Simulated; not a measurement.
## Run report: BH3ClOF, molecular dynamics (part 1 of 3)

System: BH3ClOF.
Method: RKS PBE-D4/6-31G*.

It belongs to a series of runs on one base structure; here: dynamics from the highest image of the converged band. Figures and captions count atoms from 1; the log counts them from 0 in places.

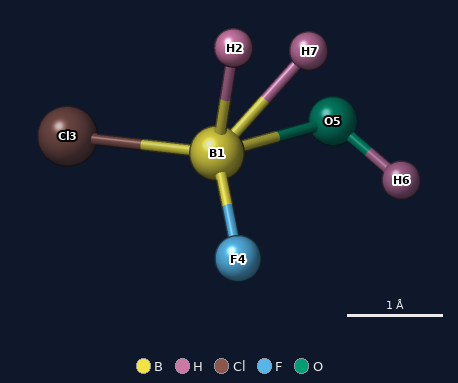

The structure as given in the input (ball-and-stick view, seen on its broad side; atoms are numbered from 1 in the order of the input).

**Input**
```yaml
crystal:
  periodic: [false, false, false]
  atoms:
    - { symbol: B, position_ang: [0.063351, -0.304203, -0.00042] }
    - { symbol: H, position_ang: [0.14275, 0.234715, 1.259267] }
    - { symbol: Cl, position_ang: [1.328635, 0.477281, -1.005676] }
    - { symbol: F, position_ang: [-1.227455, -0.258738, -0.414229] }
    - { symbol: O, position_ang: [0.471858, -1.737215, 0.479234] }
    - { symbol: H, position_ang: [-0.352876, -2.27441, 0.474223] }
    - { symbol: H, position_ang: [0.318838, -0.798432, 1.338403] }
basis:
  gaussian: { orbitals: "6-31G*" }
hamiltonian:
  xc: pbe
  dispersion: d4
md:
  timestep: 0.5
  n_steps: 200
  ensemble: nve
  temperature: 300.0
  initial_velocities: maxwell_boltzmann
  seed: 7964
```

Launched with:
```bash
dft run input.yaml --threads 1 --pin off --max-ram 2048MiB --backend cpu --events-out ev --progress --plain --runs-dir out
```

**Output**
```
Engine: dft, aarch64-unknown-linux-gnu
Functional definition: PBE
  parameter kappa = 0.804
  parameter beta = 0.06672455060314922
  exchange = pbe_x(kappa = kappa, mu = beta*pi^2/3)
  correlation = pbe_c(beta = beta)
771 factors; their error is unknown
mean field evaluation 1: about -17997.5459 eV, gradient 4.9e1 eV
mean field evaluation 2: about -17983.6899 eV, gradient 9.9e1 eV
mean field evaluation 4: about -18001.4389 eV, gradient 4.9e0 eV
mean field evaluation 8: about -18001.4312 eV, gradient 1.9e-1 eV
mean field evaluation 16: about -18001.4313 eV, gradient 4.5e-5 eV
mean field -18001.43129897 eV, -661.5403984289 hartree, gradient 4.5e-5 eV, S^2 0.000000; 0 other end points of the search recorded, 0 dependent functions left out
the calculation of the forces begins
reference -18001.43132012 eV, -661.5403992059 hartree; 21, 21 occupied and 49, 49 virtual orbitals, 771 factors
md step     0: t =     0.00 fs  T =   300.0 K  F+E_penalty+E_count = -18001.54071999 eV  E_kin = 0.193890 eV  conserved = -18001.34682999 eV  (25 SCF iters)
these checks for a lower state are left out or cut short: starts, cluster_reference, orbital_swaps, neighbouring_geometries, increment
771 factors; their error is unknown
mean field -18001.43074830 eV, -661.5403781922 hartree, gradient 1.2e-5 eV, S^2 0.000000; 0 other end points of the search recorded, 0 dependent functions left out
the calculation of the forces begins
reference -18001.43076945 eV, -661.5403789691 hartree; 21, 21 occupied and 49, 49 virtual orbitals, 771 factors
md step     1: t =     0.50 fs  T =   299.4 K  F+E_penalty+E_count = -18001.54033030 eV  E_kin = 0.193518 eV  conserved = -18001.34681220 eV  (29 SCF iters, 3 dispersion substeps)
[... from here on the SCF iterations and repeated set-up lines of each step are left out, up to the last step ...]
md step     2: t =     1.00 fs  T =   297.9 K  F+E_penalty+E_count = -18001.53930482 eV  E_kin = 0.192525 eV  conserved = -18001.34678032 eV  (29 SCF iters, 3 dispersion substeps)
md step     3: t =     1.50 fs  T =   296.1 K  F+E_penalty+E_count = -18001.53813643 eV  E_kin = 0.191400 eV  conserved = -18001.34673617 eV  (29 SCF iters, 3 dispersion substeps)
md step     4: t =     2.00 fs  T =   295.3 K  F+E_penalty+E_count = -18001.53751318 eV  E_kin = 0.190830 eV  conserved = -18001.34668296 eV  (29 SCF iters, 3 dispersion substeps)
md step     5: t =     2.50 fs  T =   296.5 K  F+E_penalty+E_count = -18001.53825990 eV  E_kin = 0.191635 eV  conserved = -18001.34662467 eV  (29 SCF iters, 3 dispersion substeps)
md step     6: t =     3.00 fs  T =   301.3 K  F+E_penalty+E_count = -18001.54127318 eV  E_kin = 0.194707 eV  conserved = -18001.34656611 eV  (29 SCF iters, 3 dispersion substeps)
md step     7: t =     3.50 fs  T =   310.9 K  F+E_penalty+E_count = -18001.54746317 eV  E_kin = 0.200950 eV  conserved = -18001.34651292 eV  (29 SCF iters, 3 dispersion substeps)
md step     8: t =     4.00 fs  T =   326.8 K  F+E_penalty+E_count = -18001.55771142 eV  E_kin = 0.211240 eV  conserved = -18001.34647095 eV  (29 SCF iters, 3 dispersion substeps)
md step     9: t =     4.50 fs  T =   350.3 K  F+E_penalty+E_count = -18001.57283477 eV  E_kin = 0.226386 eV  conserved = -18001.34644867 eV  (29 SCF iters, 3 dispersion substeps)
md step    10: t =     5.00 fs  T =   382.2 K  F+E_penalty+E_count = -18001.59348077 eV  E_kin = 0.247022 eV  conserved = -18001.34645834 eV  (29 SCF iters, 3 dispersion substeps)
md step    11: t =     5.50 fs  T =   423.0 K  F+E_penalty+E_count = -18001.61988151 eV  E_kin = 0.273370 eV  conserved = -18001.34651138 eV  (29 SCF iters, 3 dispersion substeps)
md step    12: t =     6.00 fs  T =   472.0 K  F+E_penalty+E_count = -18001.65163273 eV  E_kin = 0.305028 eV  conserved = -18001.34660470 eV  (29 SCF iters, 3 dispersion substeps)
md step    13: t =     6.50 fs  T =   527.8 K  F+E_penalty+E_count = -18001.68782049 eV  E_kin = 0.341111 eV  conserved = -18001.34670977 eV  (29 SCF iters, 3 dispersion substeps)
md step    14: t =     7.00 fs  T =   589.2 K  F+E_penalty+E_count = -18001.72755911 eV  E_kin = 0.380791 eV  conserved = -18001.34676830 eV  (29 SCF iters, 3 dispersion substeps)
md step    15: t =     7.50 fs  T =   656.3 K  F+E_penalty+E_count = -18001.77086105 eV  E_kin = 0.424149 eV  conserved = -18001.34671168 eV  (28 SCF iters, 3 dispersion substeps)
md step    16: t =     8.00 fs  T =   731.9 K  F+E_penalty+E_count = -18001.81952371 eV  E_kin = 0.473001 eV  conserved = -18001.34652278 eV  (28 SCF iters, 3 dispersion substeps)
md step    17: t =     8.50 fs  T =   821.4 K  F+E_penalty+E_count = -18001.87716171 eV  E_kin = 0.530857 eV  conserved = -18001.34630423 eV  (26 SCF iters, 3 dispersion substeps)
md step    18: t =     9.00 fs  T =   930.3 K  F+E_penalty+E_count = -18001.94748953 eV  E_kin = 0.601234 eV  conserved = -18001.34625581 eV  (29 SCF iters, 3 dispersion substeps)
md step    19: t =     9.50 fs  T =  1059.7 K  F+E_penalty+E_count = -18002.03136208 eV  E_kin = 0.684856 eV  conserved = -18001.34650633 eV  (29 SCF iters, 3 dispersion substeps)
md step    20: t =    10.00 fs  T =  1203.8 K  F+E_penalty+E_count = -18002.12500449 eV  E_kin = 0.778042 eV  conserved = -18001.34696243 eV  (28 SCF iters, 3 dispersion substeps)
md step    21: t =    10.50 fs  T =  1352.5 K  F+E_penalty+E_count = -18002.22146831 eV  E_kin = 0.874090 eV  conserved = -18001.34737817 eV  (28 SCF iters, 3 dispersion substeps)
md step    22: t =    11.00 fs  T =  1495.7 K  F+E_penalty+E_count = -18002.31426081 eV  E_kin = 0.966694 eV  conserved = -18001.34756633 eV  (28 SCF iters, 3 dispersion substeps)
md step    23: t =    11.50 fs  T =  1628.7 K  F+E_penalty+E_count = -18002.40016106 eV  E_kin = 1.052647 eV  conserved = -18001.34751407 eV  (28 SCF iters, 3 dispersion substeps)
md step    24: t =    12.00 fs  T =  1751.9 K  F+E_penalty+E_count = -18002.47959416 eV  E_kin = 1.132258 eV  conserved = -18001.34733629 eV  (28 SCF iters, 3 dispersion substeps)
md step    25: t =    12.50 fs  T =  1868.9 K  F+E_penalty+E_count = -18002.55507059 eV  E_kin = 1.207893 eV  conserved = -18001.34717714 eV  (28 SCF iters, 3 dispersion substeps)
md step    26: t =    13.00 fs  T =  1983.4 K  F+E_penalty+E_count = -18002.62901452 eV  E_kin = 1.281871 eV  conserved = -18001.34714304 eV  (28 SCF iters, 3 dispersion substeps)
md step    27: t =    13.50 fs  T =  2096.2 K  F+E_penalty+E_count = -18002.70207977 eV  E_kin = 1.354793 eV  conserved = -18001.34728726 eV  (28 SCF iters, 3 dispersion substeps)
md step    28: t =    14.00 fs  T =  2204.4 K  F+E_penalty+E_count = -18002.77229266 eV  E_kin = 1.424687 eV  conserved = -18001.34760526 eV  (28 SCF iters, 3 dispersion substeps)
md step    29: t =    14.50 fs  T =  2300.9 K  F+E_penalty+E_count = -18002.83508476 eV  E_kin = 1.487074 eV  conserved = -18001.34801046 eV  (28 SCF iters, 3 dispersion substeps)
md step    30: t =    15.00 fs  T =  2377.1 K  F+E_penalty+E_count = -18002.88465668 eV  E_kin = 1.536341 eV  conserved = -18001.34831609 eV  (28 SCF iters, 3 dispersion substeps)
md step    31: t =    15.50 fs  T =  2427.1 K  F+E_penalty+E_count = -18002.91690774 eV  E_kin = 1.568613 eV  conserved = -18001.34829469 eV  (28 SCF iters, 3 dispersion substeps)
md step    32: t =    16.00 fs  T =  2452.3 K  F+E_penalty+E_count = -18002.93280951 eV  E_kin = 1.584951 eV  conserved = -18001.34785838 eV  (28 SCF iters, 3 dispersion substeps)
md step    33: t =    16.50 fs  T =  2463.5 K  F+E_penalty+E_count = -18002.93943475 eV  E_kin = 1.592185 eV  conserved = -18001.34724939 eV  (28 SCF iters, 3 dispersion substeps)
md step    34: t =    17.00 fs  T =  2474.4 K  F+E_penalty+E_count = -18002.94613057 eV  E_kin = 1.599204 eV  conserved = -18001.34692702 eV  (28 SCF iters, 3 dispersion substeps)
md step    35: t =    17.50 fs  T =  2492.2 K  F+E_penalty+E_count = -18002.95780874 eV  E_kin = 1.610705 eV  conserved = -18001.34710380 eV  (27 SCF iters, 3 dispersion substeps)
md step    36: t =    18.00 fs  T =  2513.4 K  F+E_penalty+E_count = -18002.97193510 eV  E_kin = 1.624437 eV  conserved = -18001.34749770 eV  (26 SCF iters, 3 dispersion substeps)
md step    37: t =    18.50 fs  T =  2529.6 K  F+E_penalty+E_count = -18002.98256056 eV  E_kin = 1.634883 eV  conserved = -18001.34767779 eV  (28 SCF iters, 3 dispersion substeps)
md step    38: t =    19.00 fs  T =  2536.3 K  F+E_penalty+E_count = -18002.98668454 eV  E_kin = 1.639197 eV  conserved = -18001.34748726 eV  (28 SCF iters, 3 dispersion substeps)
md step    39: t =    19.50 fs  T =  2537.2 K  F+E_penalty+E_count = -18002.98686225 eV  E_kin = 1.639792 eV  conserved = -18001.34706987 eV  (28 SCF iters, 3 dispersion substeps)
md step    40: t =    20.00 fs  T =  2541.6 K  F+E_penalty+E_count = -18002.98927257 eV  E_kin = 1.642611 eV  conserved = -18001.34666197 eV  (29 SCF iters, 3 dispersion substeps)
md step    41: t =    20.50 fs  T =  2558.7 K  F+E_penalty+E_count = -18003.00011243 eV  E_kin = 1.653673 eV  conserved = -18001.34643971 eV  (29 SCF iters, 3 dispersion substeps)
md step    42: t =    21.00 fs  T =  2593.7 K  F+E_penalty+E_count = -18003.02277546 eV  E_kin = 1.676295 eV  conserved = -18001.34648084 eV  (29 SCF iters, 3 dispersion substeps)
md step    43: t =    21.50 fs  T =  2645.5 K  F+E_penalty+E_count = -18003.05657453 eV  E_kin = 1.709794 eV  conserved = -18001.34678034 eV  (28 SCF iters, 3 dispersion substeps)
md step    44: t =    22.00 fs  T =  2707.0 K  F+E_penalty+E_count = -18003.09680077 eV  E_kin = 1.749546 eV  conserved = -18001.34725517 eV  (27 SCF iters, 3 dispersion substeps)
md step    45: t =    22.50 fs  T =  2767.0 K  F+E_penalty+E_count = -18003.13606118 eV  E_kin = 1.788330 eV  conserved = -18001.34773159 eV  (28 SCF iters, 3 dispersion substeps)
md step    46: t =    23.00 fs  T =  2814.6 K  F+E_penalty+E_count = -18003.16707977 eV  E_kin = 1.819108 eV  conserved = -18001.34797156 eV  (29 SCF iters, 3 dispersion substeps)
md step    47: t =    23.50 fs  T =  2844.8 K  F+E_penalty+E_count = -18003.18637246 eV  E_kin = 1.838564 eV  conserved = -18001.34780805 eV  (29 SCF iters, 3 dispersion substeps)
md step    48: t =    24.00 fs  T =  2861.2 K  F+E_penalty+E_count = -18003.19656744 eV  E_kin = 1.849210 eV  conserved = -18001.34735757 eV  (29 SCF iters, 3 dispersion substeps)
md step    49: t =    24.50 fs  T =  2873.8 K  F+E_penalty+E_count = -18003.20437847 eV  E_kin = 1.857331 eV  conserved = -18001.34704726 eV  (29 SCF iters, 3 dispersion substeps)
md step    50: t =    25.00 fs  T =  2888.8 K  F+E_penalty+E_count = -18003.21427129 eV  E_kin = 1.867045 eV  conserved = -18001.34722611 eV  (28 SCF iters, 3 dispersion substeps)
md step    51: t =    25.50 fs  T =  2902.2 K  F+E_penalty+E_count = -18003.22348019 eV  E_kin = 1.875722 eV  conserved = -18001.34775868 eV  (28 SCF iters, 3 dispersion substeps)
md step    52: t =    26.00 fs  T =  2902.3 K  F+E_penalty+E_count = -18003.22393371 eV  E_kin = 1.875743 eV  conserved = -18001.34819031 eV  (28 SCF iters, 3 dispersion substeps)
md step    53: t =    26.50 fs  T =  2878.9 K  F+E_penalty+E_count = -18003.20886264 eV  E_kin = 1.860634 eV  conserved = -18001.34822864 eV  (29 SCF iters, 3 dispersion substeps)
md step    54: t =    27.00 fs  T =  2830.6 K  F+E_penalty+E_count = -18003.17733681 eV  E_kin = 1.829419 eV  conserved = -18001.34791778 eV  (29 SCF iters, 3 dispersion substeps)
md step    55: t =    27.50 fs  T =  2764.1 K  F+E_penalty+E_count = -18003.13388574 eV  E_kin = 1.786411 eV  conserved = -18001.34747476 eV  (27 SCF iters, 3 dispersion substeps)
md step    56: t =    28.00 fs  T =  2689.4 K  F+E_penalty+E_count = -18003.08528193 eV  E_kin = 1.738179 eV  conserved = -18001.34710270 eV  (28 SCF iters, 3 dispersion substeps)
md step    57: t =    28.50 fs  T =  2615.5 K  F+E_penalty+E_count = -18003.03732588 eV  E_kin = 1.690408 eV  conserved = -18001.34691792 eV  (28 SCF iters, 3 dispersion substeps)
md step    58: t =    29.00 fs  T =  2546.8 K  F+E_penalty+E_count = -18002.99293161 eV  E_kin = 1.645978 eV  conserved = -18001.34695373 eV  (28 SCF iters, 3 dispersion substeps)
md step    59: t =    29.50 fs  T =  2482.4 K  F+E_penalty+E_count = -18002.95156401 eV  E_kin = 1.604394 eV  conserved = -18001.34716955 eV  (29 SCF iters, 3 dispersion substeps)
md step    60: t =    30.00 fs  T =  2417.6 K  F+E_penalty+E_count = -18002.90991536 eV  E_kin = 1.562478 eV  conserved = -18001.34743744 eV  (29 SCF iters, 3 dispersion substeps)
md step    61: t =    30.50 fs  T =  2346.4 K  F+E_penalty+E_count = -18002.86399804 eV  E_kin = 1.516450 eV  conserved = -18001.34754835 eV  (28 SCF iters, 3 dispersion substeps)
md step    62: t =    31.00 fs  T =  2266.9 K  F+E_penalty+E_count = -18002.81242734 eV  E_kin = 1.465122 eV  conserved = -18001.34730542 eV  (28 SCF iters, 3 dispersion substeps)
md step    63: t =    31.50 fs  T =  2185.6 K  F+E_penalty+E_count = -18002.75927022 eV  E_kin = 1.412544 eV  conserved = -18001.34672632 eV  (28 SCF iters, 3 dispersion substeps)
md step    64: t =    32.00 fs  T =  2115.6 K  F+E_penalty+E_count = -18002.71347771 eV  E_kin = 1.367310 eV  conserved = -18001.34616793 eV  (28 SCF iters, 3 dispersion substeps)
md step    65: t =    32.50 fs  T =  2069.3 K  F+E_penalty+E_count = -18002.68345142 eV  E_kin = 1.337382 eV  conserved = -18001.34606944 eV  (29 SCF iters, 3 dispersion substeps)
md step    66: t =    33.00 fs  T =  2048.9 K  F+E_penalty+E_count = -18002.67069893 eV  E_kin = 1.324226 eV  conserved = -18001.34647278 eV  (29 SCF iters, 3 dispersion substeps)
md step    67: t =    33.50 fs  T =  2045.9 K  F+E_penalty+E_count = -18002.66922986 eV  E_kin = 1.322254 eV  conserved = -18001.34697585 eV  (29 SCF iters, 3 dispersion substeps)
md step    68: t =    34.00 fs  T =  2048.8 K  F+E_penalty+E_count = -18002.67134103 eV  E_kin = 1.324155 eV  conserved = -18001.34718652 eV  (28 SCF iters, 3 dispersion substeps)
md step    69: t =    34.50 fs  T =  2052.4 K  F+E_penalty+E_count = -18002.67351221 eV  E_kin = 1.326470 eV  conserved = -18001.34704237 eV  (29 SCF iters, 3 dispersion substeps)
md step    70: t =    35.00 fs  T =  2059.3 K  F+E_penalty+E_count = -18002.67763952 eV  E_kin = 1.330912 eV  conserved = -18001.34672764 eV  (28 SCF iters, 3 dispersion substeps)
md step    71: t =    35.50 fs  T =  2076.4 K  F+E_penalty+E_count = -18002.68842599 eV  E_kin = 1.341963 eV  conserved = -18001.34646302 eV  (28 SCF iters, 3 dispersion substeps)
md step    72: t =    36.00 fs  T =  2109.8 K  F+E_penalty+E_count = -18002.70995941 eV  E_kin = 1.363567 eV  conserved = -18001.34639259 eV  (28 SCF iters, 3 dispersion substeps)
md step    73: t =    36.50 fs  T =  2161.2 K  F+E_penalty+E_count = -18002.74335695 eV  E_kin = 1.396787 eV  conserved = -18001.34656982 eV  (28 SCF iters, 3 dispersion substeps)
md step    74: t =    37.00 fs  T =  2226.4 K  F+E_penalty+E_count = -18002.78586080 eV  E_kin = 1.438892 eV  conserved = -18001.34696895 eV  (28 SCF iters, 3 dispersion substeps)
md step    75: t =    37.50 fs  T =  2295.8 K  F+E_penalty+E_count = -18002.83127083 eV  E_kin = 1.483793 eV  conserved = -18001.34747776 eV  (26 SCF iters, 3 dispersion substeps)
md step    76: t =    38.00 fs  T =  2357.9 K  F+E_penalty+E_count = -18002.87179903 eV  E_kin = 1.523905 eV  conserved = -18001.34789385 eV  (28 SCF iters, 3 dispersion substeps)
md step    77: t =    38.50 fs  T =  2403.4 K  F+E_penalty+E_count = -18002.90129328 eV  E_kin = 1.553308 eV  conserved = -18001.34798560 eV  (28 SCF iters, 3 dispersion substeps)
md step    78: t =    39.00 fs  T =  2430.8 K  F+E_penalty+E_count = -18002.91869549 eV  E_kin = 1.571025 eV  conserved = -18001.34767066 eV  (28 SCF iters, 3 dispersion substeps)
md step    79: t =    39.50 fs  T =  2447.5 K  F+E_penalty+E_count = -18002.92901470 eV  E_kin = 1.581818 eV  conserved = -18001.34719667 eV  (28 SCF iters, 3 dispersion substeps)
md step    80: t =    40.00 fs  T =  2463.9 K  F+E_penalty+E_count = -18002.93941294 eV  E_kin = 1.592390 eV  conserved = -18001.34702324 eV  (28 SCF iters, 3 dispersion substeps)
md step    81: t =    40.50 fs  T =  2483.6 K  F+E_penalty+E_count = -18002.95250336 eV  E_kin = 1.605157 eV  conserved = -18001.34734619 eV  (28 SCF iters, 3 dispersion substeps)
md step    82: t =    41.00 fs  T =  2499.9 K  F+E_penalty+E_count = -18002.96355963 eV  E_kin = 1.615698 eV  conserved = -18001.34786131 eV  (27 SCF iters, 3 dispersion substeps)
md step    83: t =    41.50 fs  T =  2501.5 K  F+E_penalty+E_count = -18002.96486003 eV  E_kin = 1.616740 eV  conserved = -18001.34812039 eV  (28 SCF iters, 3 dispersion substeps)
md step    84: t =    42.00 fs  T =  2482.4 K  F+E_penalty+E_count = -18002.95230199 eV  E_kin = 1.604346 eV  conserved = -18001.34795602 eV  (28 SCF iters, 3 dispersion substeps)
md step    85: t =    42.50 fs  T =  2445.7 K  F+E_penalty+E_count = -18002.92816420 eV  E_kin = 1.580659 eV  conserved = -18001.34750557 eV  (28 SCF iters, 3 dispersion substeps)
md step    86: t =    43.00 fs  T =  2401.8 K  F+E_penalty+E_count = -18002.89926531 eV  E_kin = 1.552257 eV  conserved = -18001.34700785 eV  (28 SCF iters, 3 dispersion substeps)
md step    87: t =    43.50 fs  T =  2362.2 K  F+E_penalty+E_count = -18002.87334259 eV  E_kin = 1.526694 eV  conserved = -18001.34664892 eV  (29 SCF iters, 3 dispersion substeps)
md step    88: t =    44.00 fs  T =  2335.7 K  F+E_penalty+E_count = -18002.85605743 eV  E_kin = 1.509534 eV  conserved = -18001.34652386 eV  (29 SCF iters, 3 dispersion substeps)
```

Run time: the PBE-D4/6-31G* dynamics run behind this (7 atoms in its input) took 4.4 min of wall time on one thread of Arm Neoverse V2, with a peak memory of 0.11 GiB. The host was shared, and the program was a development build.
